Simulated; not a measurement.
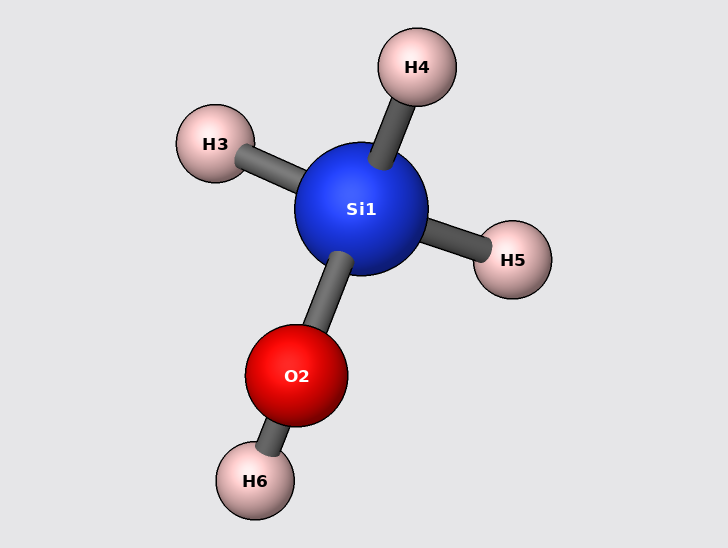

The questions are on Mulliken charges. Computed geometry: PBE0-D4/def2-TZVP optimisation. No frequency run is at hand to confirm it as a minimum. Level of theory: RKS PBE0-D4/def2-TZVP.

Give the Mulliken charges atom by atom.

| atom | value (e) |
| --- | --- |
| Si1 | 0.33 |
| O2 | −0.53 |
| H3 | −0.05 |
| H4 | −0.03 |
| H5 | −0.05 |
| H6 | 0.32 |

Mulliken values depend strongly on the basis set and can even reverse the polarity of a bond.

Timing: the PBE0-D4/def2-TZVP relaxation behind this (6 atoms in its input) needed 3.1 s of wall time on 4 threads of Arm Neoverse V1. The host was shared with other jobs. The program was a development build.
